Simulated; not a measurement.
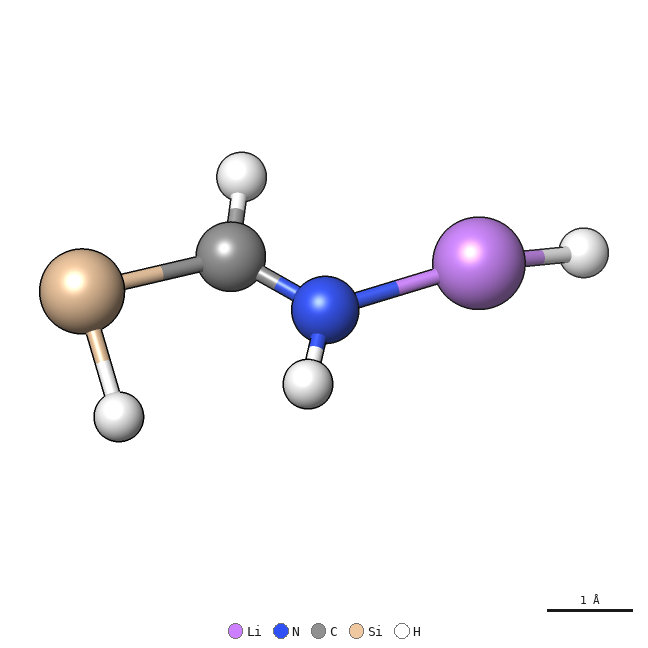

The structure as it stands in the input.

Input:

```yaml
crystal:
  periodic: [false, false, false]
  atoms:
    - {symbol: Li, position_ang: [-1.224163, 2.648651, 0.228172]}
    - {symbol: N, position_ang: [-0.218922, 1.024565, -0.242073]}
    - {symbol: C, position_ang: [0.019255, 0.007397, 0.540350]}
    - {symbol: Si, position_ang: [1.209930, -1.478603, 0.156356]}
    - {symbol: H, position_ang: [0.175487, 0.844907, -1.186457]}
    - {symbol: H, position_ang: [-0.400163, 0.106651, 1.570472]}
    - {symbol: H, position_ang: [1.000993, -1.258214, -1.369729]}
    - {symbol: H, position_ang: [-2.653118, 3.481204, 0.477483]}
basis:
  gaussian: {orbitals: def2-TZVP}
hamiltonian: {xc: pbe0, dispersion: d4}
relax: {f_tol: 0.005, max_steps: 200}
```

It was started with:

```sh
dft run in.yaml --threads 2 --pin off --events-out ev --progress --plain --max-ram 4352MiB
```

Result (its end):

```
mean field -10666.69852014 eV, -391.9939404671 hartree, gradient 1.5e-5 eV, S^2 0.000000; 1 other end points of the search recorded, 0 dependent functions left out
the calculation of the forces begins
reference -10666.69855552 eV, -391.9939417675 hartree; 17, 17 occupied and 120, 120 virtual orbitals, 908 factors
Total energy: -10666.83178322 eV, -391.9988377951 hartree
Atom 0 at    -0.140399     1.725733     0.813594 Å, force    -0.000859    -0.000569     0.001416 eV/Å
Atom 1 at     0.330218     1.652179    -0.987810 Å, force    -0.002144     0.002037     0.000064 eV/Å
Atom 2 at     0.612765     0.497592    -0.573770 Å, force     0.001003     0.000288    -0.003013 eV/Å
Atom 3 at     1.008098    -0.869606     0.438852 Å, force    -0.002702    -0.002591     0.000503 eV/Å
Atom 4 at     0.523538     1.885570    -1.959509 Å, force     0.001011    -0.000892     0.000142 eV/Å
Atom 5 at    -1.854949     0.635602     1.141308 Å, force    -0.000118     0.000431    -0.000031 eV/Å
Atom 6 at    -0.363773    -1.452494     0.099745 Å, force     0.002899     0.001323     0.001269 eV/Å
Atom 7 at    -2.206200     1.301982     1.202164 Å, force     0.000908    -0.000027    -0.000350 eV/Å
Dipole moment:    -0.491391     0.985610     0.279657 e Å
```

The PBE0-D4/def2-TZVP run behind this (8 atoms in its input) took 3.2 min (wall time) on 2 threads of Intel Xeon 6975P-C. The host was shared with other jobs. The program was a development build.
